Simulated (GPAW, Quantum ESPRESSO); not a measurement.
## I (I4/mmm): the I K absorption edge

What does one-electron theory with a core hole give for the I K edge of I (I4/mmm)?

Calculated with Quantum ESPRESSO 7.5; X-ray absorption near-edge structure, plane-wave PAW LDA, one-electron final states by a Lanczos continued fraction.

This is not the structure that I takes at ambient pressure and room temperature (space group No. 64); it is a model or a phase of other conditions.

### 1. The starting structure

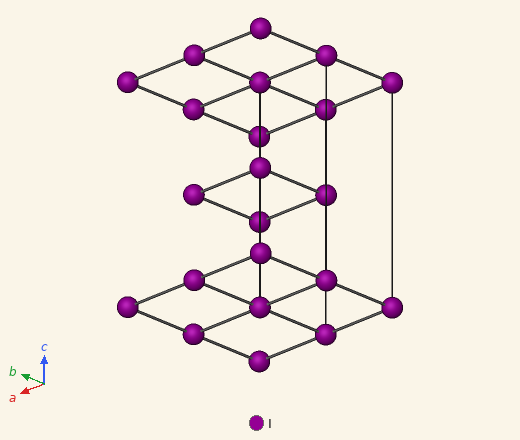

The cell as given, from a free direction (iodine purple). 2×2×1 cells are drawn. This picture shows the conventional cell, with its axes. Some periodic images of atoms are drawn too.

### 2. The field without a hole

The ground state comes first: it tells whether the system has a gap, which decides how the excited electron is treated.

The PAW data sets are made with ld1.x, with reconstruction data.

The input, scf.in:

```
&control
   calculation='scf', prefix='x', pseudo_dir='../pp', outdir='tmp', tprnfor=.true.
/
&system
   ibrav=0, nat=1, ntyp=1, nbnd=8
   ecutwfc=40, ecutrho=220
   occupations='smearing', smearing='mv', degauss=0.015
/
&electrons
   conv_thr=1.0e-08, electron_maxstep=120
   mixing_beta=0.5
/
ATOMIC_SPECIES
I3 1.0 I.lda-n-kjpaw.UPF
CELL_PARAMETERS angstrom
  -1.61745600 1.61745600 4.26480800
  1.61745600 -1.61745600 4.26480800
  1.61745600 1.61745600 -4.26480800
ATOMIC_POSITIONS crystal
I3   0.00000000 0.00000000 0.00000000
K_POINTS automatic
11 11 11 0 0 0
```

The run is started by

```
$ OMP_NUM_THREADS=1 mpirun --oversubscribe --bind-to none -np 4 pw.x -nk 4 -in scf.in > scf.out
```

The log of the run:

```text
     [... banner and references ...]
using ibrav=0 with symmetry is DISCOURAGED, use correct ibrav instead

     G-vector sticks info
     --------------------

     Using Slab Decomposition

     bravais-lattice index     =            0
     lattice parameter (alat)  =       9.1454  a.u.
     unit-cell volume          =     301.1765 (a.u.)^3
     number of atoms/cell      =            1
     number of atomic types    =            1
     number of electrons       =         7.00
     number of Kohn-Sham states=            8
     kinetic-energy cutoff     =      40.0000  Ry
     charge density cutoff     =     220.0000  Ry
     scf convergence threshold =      1.0E-08
     mixing beta               =       0.5000
     number of iterations used =            8  plain     mixing
     Exchange-correlation= SLA  PZ   NOGX NOGC
                           (   1   1   0   0   0   0   0)

     celldm(1)=   9.145360  celldm(2)=   0.000000  celldm(3)=   0.000000
     celldm(4)=   0.000000  celldm(5)=   0.000000  celldm(6)=   0.000000

     crystal axes: (cart. coord. in units of alat)
               a(1) = (  -0.334219   0.334219   0.881247 )
               a(2) = (   0.334219  -0.334219   0.881247 )
               a(3) = (   0.334219   0.334219  -0.881247 )

     reciprocal axes: (cart. coord. in units 2 pi/alat)
               b(1) = ( -0.000000  1.496027  0.567378 )
               b(2) = (  1.496027 -0.000000  0.567378 )
               b(3) = (  1.496027  1.496027  0.000000 )

     ../pp/I.lda-n-kjpaw.UPF
     Pseudo is Projector augmented-wave + core cor, Zval =  7.0
     Shape of augmentation charge: PSQ
     Using radial grid of 1247 points,  6 beta functions with:
                l(1) =   0
                l(2) =   0
                l(3) =   1
                l(4) =   1
                l(5) =   2
                l(6) =   2
     Q(r) pseudized with 0 coefficients

     atomic species   valence    mass     pseudopotential
     I3                7.00     1.00000     I ( 1.00)

     16 Sym. Ops., with inversion, found

   Cartesian axes

     site n.     atom                  positions (alat units)
         1        I3     tau(   1) = (   0.0000000   0.0000000   0.0000000  )

     number of k points=   126  Marzari-Vanderbilt smearing, width (Ry)=  0.0150

     Number of k-points >= 100: set verbosity='high' to print them.

     Dense  grid:    16595 G-vectors     FFT dimensions: (  45,  45,  45)

     Smooth grid:    10385 G-vectors     FFT dimensions: (  40,  40,  40)

     Initial potential from superposition of free atoms

     starting charge       6.9999, renormalised to       7.0000
     Starting wfcs are    4 randomized atomic wfcs +    4 random wfcs
     Checking if some PAW data can be deallocated...

     per-process dynamical memory:    25.1 Mb

     Self-consistent Calculation

     iteration #  1     ecut=    40.00 Ry     beta= 0.50
     Davidson diagonalization with overlap
     ethr =  1.00E-02,  avg # of iterations =  6.7

     Threshold (ethr) on eigenvalues was too large:
     Diagonalizing with lowered threshold

     Davidson diagonalization with overlap
     ethr =  9.01E-05,  avg # of iterations =  5.4

     total energy              =    -367.24722649 Ry
     estimated scf accuracy    <       0.00629656 Ry

     iteration #  2     ecut=    40.00 Ry     beta= 0.50
     Davidson diagonalization with overlap
     ethr =  9.00E-05,  avg # of iterations =  1.1

     total energy              =    -367.24730913 Ry
     estimated scf accuracy    <       0.00066954 Ry

     iteration #  3     ecut=    40.00 Ry     beta= 0.50
     Davidson diagonalization with overlap
     ethr =  9.56E-06,  avg # of iterations =  3.7

     total energy              =    -367.24740237 Ry
     estimated scf accuracy    <       0.00001146 Ry

     iteration #  4     ecut=    40.00 Ry     beta= 0.50
     Davidson diagonalization with overlap
     ethr =  1.64E-07,  avg # of iterations =  3.7

     total energy              =    -367.24740475 Ry
     estimated scf accuracy    <       0.00000086 Ry

     iteration #  5     ecut=    40.00 Ry     beta= 0.50
     Davidson diagonalization with overlap
     ethr =  1.22E-08,  avg # of iterations =  1.8

     total energy              =    -367.24740523 Ry
     estimated scf accuracy    <       0.00000001 Ry

     iteration #  6     ecut=    40.00 Ry     beta= 0.50
     Davidson diagonalization with overlap
     ethr =  1.44E-10,  avg # of iterations =  3.4

     End of self-consistent calculation

     Number of k-points >= 100: set verbosity='high' to print the bands.

     the Fermi energy is     2.7412 ev

!    total energy              =    -367.24740524 Ry
     total all-electron energy =    -14221.363513 Ry
     estimated scf accuracy    <          1.1E-09 Ry
     smearing contrib. (-TS)   =      -0.00042131 Ry
     internal energy E=F+TS    =    -367.24698393 Ry

     The total energy is F=E-TS. E is the sum of the following terms:
     one-electron contribution =       0.49821439 Ry
     hartree contribution      =       2.99271068 Ry
     xc contribution           =     -15.74840359 Ry
     ewald contribution        =     -20.21244703 Ry
     one-center paw contrib.   =    -334.77705837 Ry

     convergence has been achieved in   6 iterations

     Forces acting on atoms (cartesian axes, Ry/au):

     atom    1 type  1   force =     0.00000000    0.00000000    0.00000000

     Total force =     0.000000     Total SCF correction =     0.000000

     XML data file, charge density, pseudopotentials, collected wavefunctions

=------------------------------------------------------------------------------=
   JOB DONE.
=------------------------------------------------------------------------------=
```

Wall time 5.6 s (4 MPI ranks of AMD EPYC 9R14 (Zen 4), shared host); peak memory 0.07 GiB; 21 s of CPU time.

Absorbing atoms carry a label of their own (element plus a letter or digit), as the spectrum program needs them as separate species.

The mesh shows no gap, so the system is treated as a metal and the core electron is put at the Fermi level (neutral cell).

### 3. Spectrum without a core hole, I atom 1

This cheap baseline ignores the attraction of the hole: it shows the absorber's empty states as they are in the ground state.

The absorber has 4 I at 3.23 Å (square planar, site symmetry 4/mmm).

The input, xspectra.in:

```
&input_xspectra
   calculation='xanes_dipole', edge='K'
   prefix='x', outdir='tmp', xiabs=1, xe0=2.7412
   xonly_plot=.false., x_save_file='xanes.sav'
   xniter=3000, xcheck_conv=20, xerror=0.005
   xcoordcrys=.false., xepsilon(1)=1, xepsilon(2)=0, xepsilon(3)=0
/
&plot
   xnepoint=501, xemin=-10, xemax=70, terminator=.true., cut_occ_states=.true.
   xgamma=0.4
/
&pseudos
   filecore='../I.wfc'
/
&cut_occ
   cut_desmooth=0.1, cut_stepl=0.05, cut_stepu=0.05, cut_ierror=1e-5
/
10 10 10 0 0 0
```

The run is started by

```
$ OMP_NUM_THREADS=1 mpirun --oversubscribe --bind-to none -np 4 xspectra.x -nk 4 -in xspectra.in > xspectra.out
```

The log of the run:

```text
     [... banner and references ...]
Reading input_file

     calculation: xanes_dipole

     xepsilon  [cartesian coordinates]:   1.000000   0.000000   0.000000

     xonly_plot: FALSE
        => complete calculation: Lanczos + spectrum plot

     filecore (core-wavefunction file): ../I.wfc

     main plot parameters:
        cut_occ_states: TRUE
        gamma_mode:  constant
        -> using xgamma [eV]:  0.40
        xemin [eV]: -10.00
        xemax [eV]:  70.00
        xnepoint:  501
        xe0 [eV]:   2.741200 (energy zero read in input file)

[...]
x_save_file name:
     ->  xanes.sav
     x_save_file version:  2

     ... End STEP 1 ...

     ... Begin STEP 2 ...

     The spectrum is calculated using the following parameters:
        xe0 [eV]:    2.7412
        the occupied states are elimintate from the spectrum
        xemin [eV]: -10.00
        xemax [eV]:  70.00
        xnepoint:  501
        constant broadening parameter [eV]:    0.400
        Core level energy [eV]: -0.3317E+05
         (from electron binding energy of neutral atoms in X-ray data booklet)

     Cross-section successfully written in xanes.dat

     ... End STEP 2 ...

                                END JOB XSpectra
```

The job ended after 1.8 min (4 MPI ranks; peak memory 0.11 GiB; 7.2 min of CPU time).

The core hole lives too briefly for so narrow a line (tabulated full width 10.6 eV). The run keeps xgamma small, and the tables are broadened afterwards: Lorentzian half width 5.3 eV (not a setting of the program: the run's 0.4 eV curve was folded afterwards with a further Lorentzian).

The I K spectrum, I atom 1, no core hole (energy from the energy zero of the input (xe0, at the border of filled and empty states); intensity scaled to a mean of 1 over the first 20 eV; folded afterwards to Lorentzian half width 5.3 eV; the points at xe0, where the cut of filled states can leave a spike, are interpolated; polarised curves are means over the symmetry-equivalent atoms):

```csv
E (eV),isotropic,ε ⊥ c,ε ∥ c
-2.0,0.56,0.70,0.26
-0.5,0.66,0.84,0.32
1.0,0.74,0.92,0.39
2.5,0.78,0.93,0.48
4.0,0.80,0.90,0.59
5.5,0.83,0.89,0.71
7.0,0.88,0.91,0.82
8.5,0.94,0.96,0.89
10.0,0.99,1.02,0.94
11.5,1.05,1.08,0.99
13.0,1.11,1.14,1.05
14.5,1.16,1.19,1.11
16.0,1.21,1.23,1.16
17.5,1.25,1.27,1.20
19.0,1.27,1.30,1.22
20.5,1.29,1.31,1.23
22.0,1.28,1.31,1.23
23.5,1.27,1.29,1.24
25.0,1.26,1.26,1.24
26.5,1.26,1.25,1.26
28.0,1.26,1.25,1.28
29.5,1.28,1.26,1.31
31.0,1.30,1.28,1.34
```

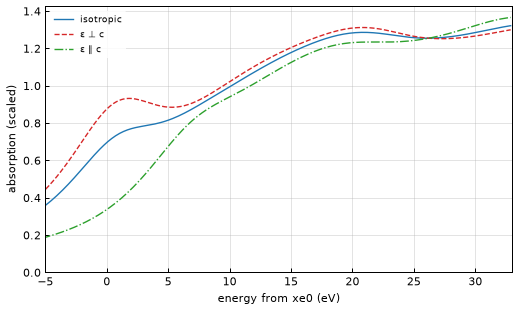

The I K edge, I atom 1, no core hole: main maxima at 20.9 eV.

Main maxima below 30 eV (height): 20.9 eV (1.29). A K edge sees empty p states on the absorber.

### 4. Supercell without a hole, the energy reference

The photon energy needs a difference of total energies, so the cell and mesh of the coming hole run are first run without a hole.

The input, scf.in:

```
&control
   calculation='scf', prefix='x', pseudo_dir='../pp', outdir='tmp', tprnfor=.true.
/
&system
   ibrav=0, nat=5, ntyp=1, nbnd=22
   ecutwfc=40, ecutrho=220
   occupations='smearing', smearing='mv', degauss=0.015
/
&electrons
   conv_thr=5.0e-08, electron_maxstep=120
   mixing_beta=0.5
/
ATOMIC_SPECIES
I 1.0 I.lda-n-kjpaw.UPF
CELL_PARAMETERS angstrom
  1.61745600 4.85236800 -4.26480800
  4.85236800 -1.61745600 -4.26480800
  -4.85236800 1.61745600 -4.26480800
ATOMIC_POSITIONS crystal
I    0.00000000 0.00000000 0.00000000
I    0.20000000 0.20000000 0.60000000
I    0.40000000 0.40000000 0.20000000
I    0.60000000 0.60000000 0.80000000
I    0.80000000 0.80000000 0.40000000
K_POINTS automatic
5 5 5 0 0 0
```

The run is started by

```
$ OMP_NUM_THREADS=1 mpirun --oversubscribe --bind-to none -np 4 pw.x -nk 4 -in scf.in > scf.out
```

The log of the run:

```text
     [... banner and references ...]
[banner, memory and clock lines left out]
Found identity + (  0.2000  0.2000 -0.4000) symmetry
     This is a supercell, fractional translations are disabled
     using ibrav=0 with symmetry is DISCOURAGED, use correct ibrav instead

     G-vector sticks info

     bravais-lattice index     =            0
     lattice parameter (alat)  =      12.5848  a.u.
     unit-cell volume          =    1505.8823 (a.u.)^3
[...]
atom    2 type  1   force =     0.00001964   -0.00004039    0.00000000
     atom    3 type  1   force =    -0.00004039   -0.00001964   -0.00000000
     atom    4 type  1   force =     0.00004039    0.00001964    0.00000000
     atom    5 type  1   force =    -0.00001964    0.00004039   -0.00000000

     Total force =     0.000090     Total SCF correction =     0.000066
     SCF correction compared to forces is large: reduce conv_thr to get better values

     XML data file, charge density, pseudopotentials, collected wavefunctions
[key lines of the parts left out:]
!    total energy              =   -1836.23626579 Ry
the Fermi energy is     2.6487 ev
convergence has been achieved in   8 iterations
```

It took 13 s on 4 MPI ranks; peak memory 0.18 GiB; 50 s of CPU time.

Reference energy: -967457.528 eV with the cores included.

### 5. The atom with a core hole

The frozen core must hold the hole, so the absorber gets a data set of its own.

The input, I.lda-n-kjpaw-1sch.ld1.in:

```
&input
   title='I', zed=53., rel=1, iswitch=3, dft='PZ',
   config='1s1 2s2 2p6 3s2 3p6 3d10 4s2 4p6 5s2 5p6 4d10 5d-1'
/
&inputp
   file_pseudopw='I.lda-n-kjpaw-1sch.UPF', author='',
   lpaw=.true.,
   pseudotype=3,
   lloc=-1,
   rcloc=2.1,
   which_augfun='PSQ',
   rmatch_augfun_nc=.true.,
   nlcc=.true.,
   new_core_ps=.true.,
   rcore=1.8,
   tm=.true.,
   zval=8,
   lgipaw_reconstruction=.true., use_paw_as_gipaw=.true.
/
6
5S  1  0  2.00  0.00  1.50  1.80  0.0
5S  1  0  0.00  6.30  1.50  1.80  0.0
5P  2  1  6.00  0.00  1.80  2.00  0.0
5P  2  1  0.00  6.30  1.80  2.00  0.0
5D  3  2  0.00  0.50  1.60  2.10  0.0
5D  3  2  0.00  4.30  1.60  2.10  0.0
```

The run is started by

```
$ ld1.x < I.lda-n-kjpaw-1sch.ld1.in > I.lda-n-kjpaw-1sch.ld1.out
```

The log of the run:

```text
     [... banner and references ...]
PAW data will be used for GIPAW calculation
     --------------------------- All-electron run ----------------------------

     I
     scalar relativistic calculation

     atomic number is 53.00
     dft =PZ   lsd =0 sic =0 latt =0  beta=0.20 tr2=1.0E-14
     Exchange-correlation= PZ
                           (   1   1   0   0   0   0   0)
     mesh =1247 r(mesh) =  99.95380 a.u. xmin = -7.00 dx = 0.01250
     1 Ry =  13.60569312 eV, c = 137.03599908

     n l     nl                  e(Ry)          e(Ha)          e(eV)
     1 0     1S 1( 1.00)     -2473.6601     -1236.8300    -33655.8596
     2 0     2S 1( 2.00)      -388.0928      -194.0464     -5280.2712
     2 1     2P 1( 6.00)      -352.0008      -176.0004     -4789.2144
[...]
3 2     3D 1(10.00)       -48.1656       -24.0828      -655.3269
[...]
4 2     4D 1(10.00)        -4.3947        -2.1974       -59.7930

     final scf error:  9.7E-15 reached in  35 iterations

     Etot =  -11775.417155 Ry,   -5887.708577 Ha, -160212.712201 eV

     Ekin =   12259.081154 Ry,    6129.540577 Ha,  166793.296156 eV
     Encl =  -29048.725963 Ry,  -14524.362981 Ha, -395228.051063 eV
     Eh   =    5331.796850 Ry,    2665.898425 Ha,   72542.791733 eV
     Exc  =    -317.569196 Ry,    -158.784598 Ha,   -4320.749027 eV

     normalization and overlap integrals

     s(1S/1S) =  1.000000  <r> =   0.0271  <r2> =    0.0010  r(max) =   0.0175
     s(1S/2S) = -0.015294
     s(1S/3S) = -0.006480
     s(1S/4S) = -0.003004
[...]
s(2S/2S) =  1.000000  <r> =   0.1157  <r2> =    0.0158  r(max) =   0.0982
[...]
s(2P/2P) =  1.000000  <r> =   0.1006  <r2> =    0.0123  r(max) =   0.0785
[...]
Ekin =   12259.081154 Ry,    6129.540577 Ha,  166793.296156 eV
     Encl =  -29048.725963 Ry,  -14524.362981 Ha, -395228.051063 eV
     Eh   =    5331.796850 Ry,    2665.898425 Ha,   72542.791733 eV
     Exc  =    -317.569196 Ry,    -158.784598 Ha,   -4320.749027 eV

     normalization and overlap integrals

[...]
s(3S/5S) = -0.000447
[...]
s(3P/5P) = -0.000323
     s(3D/3D) =  1.000000  <r> =   0.2809  <r2> =    0.0933  r(max) =   0.2270
     s(3D/4D) = -0.000726
     s(4S/4S) =  1.000000  <r> =   0.7213  <r2> =    0.5879  r(max) =   0.6651
     s(4S/5S) = -0.000289
     s(4P/4P) =  1.000000  <r> =   0.7660  <r2> =    0.6686  r(max) =   0.6905
     s(4P/5P) = -0.000209
     s(5S/5S) =  1.000000  <r> =   1.8677  <r2> =    3.9551  r(max) =   1.6359
     s(5P/5P) =  1.000000  <r> =   2.3102  <r2> =    6.1670  r(max) =   1.9007
     s(4D/4D) =  1.000000  <r> =   0.8766  <r2> =    0.8979  r(max) =   0.7443

     ------------------------ End of All-electron run ------------------------

     ---------------------- Testing the pseudopotential ----------------------

     I
     scalar relativistic calculation

     atomic number is 53.00   valence charge is  8.00
     dft = SLA  PZ   NOGX NOGC   lsd =0 sic =0 latt =0  beta=0.20 tr2=1.0E-14
     mesh =1247 r(mesh) =  99.95380 xmin = -7.00 dx = 0.01250

     n l     nl             e AE (Ry)        e PS (Ry)    De AE-PS (Ry)
     1 0     5S   1( 2.00)       -1.44587       -1.44587        0.00000
     2 1     5P   1( 6.00)       -0.61795       -0.61795        0.00000

     eps = 1.1E-17  iter =  6

     Etot =  -11775.417155 Ry,   -5887.708577 Ha, -160212.712201 eV
     Etotps =  -341.097237 Ry,    -170.548619 Ha,   -4640.864333 eV

     Ekin =      59.597280 Ry,      29.798640 Ha,     810.862299 eV
     Encl =    -109.447291 Ry,     -54.723645 Ha,   -1489.106249 eV
     Ehrt =      26.321960 Ry,      13.160980 Ha,     358.128514 eV
     Ecxc =    -317.569187 Ry,    -158.784593 Ha,   -4320.748898 eV
     (Ecc =      -7.857045 Ry,      -3.928522 Ha,    -106.900539 eV)

     ---------------------- End of pseudopotential test ----------------------
```

Run time: 1.1 s. Hardware: 1 MPI rank; peak memory 0.13 GiB.

Removing the core electron and adding it to the valence shell costs the free atom 33276.9 eV.

[end of part 1 of 2]

[Banner, clock and machine lines of the logs are left out without a mark of their own.]

[Logs are printed without paths, hosts, clocks, repeated set-up lines and the standing remarks that a program may print on its own settings, such as how far it seeks lower states.]

[Hosts, paths, dates, database ids (printed as entryN), source tags and the programs' standing remarks are cut or masked in the printed files.]

[Lists of maxima count a maximum above −3 eV only where it reaches 4 % of the highest in the window and stands out from its surroundings by 2 % of it (1.5 % where it reaches 55 %); shoulders and weaker maxima are passed over, and of the rest the first, up to two pre-edge ones and the few strongest are named.]
